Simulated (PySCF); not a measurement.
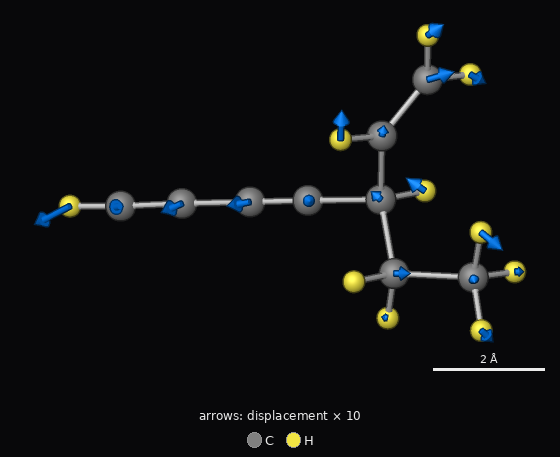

This is a relaxation of C9H10. The starting structure is drawn; blue arrows show the displacements, magnified 10 times. The two geometries are superimposed by the best rigid fit.

Style: ball-and-stick. Shown at a tilt.

The start comes from GFN2-xTB. Its atoms were then displaced at random by about 0.01 Å.

Theory: PBE0-D3(BJ)/def2-SVP geometry optimisation, gas phase in PySCF. 

Q: Which element moves most?

A: Hydrogen: up to 0.092 Å, against 0.056 Å for carbon.

Q: What did the optimiser do to the structure, and how much energy did it gain?

A: The energy falls by 9.61 kcal/mol in 7 geometry steps. An H atom moves most after the best rigid fit: 0.092 Å. By element the largest moves are H 0.092 Å, C 0.056 Å. Among the contacts that change: C–C 1.154 → 1.219 Å, C–H 1.023 → 1.074 Å, C–C 1.485 → 1.460 Å, C–C 1.307 → 1.332 Å. Among the angles between lasting bonds that change: H–C–H 113.5° → 117.1°, H–C–H 108.6° → 106.1°, C–C–H 109.3° → 111.6°. The run took 2 min on 1 thread of Arm Neoverse V1 (shared host).
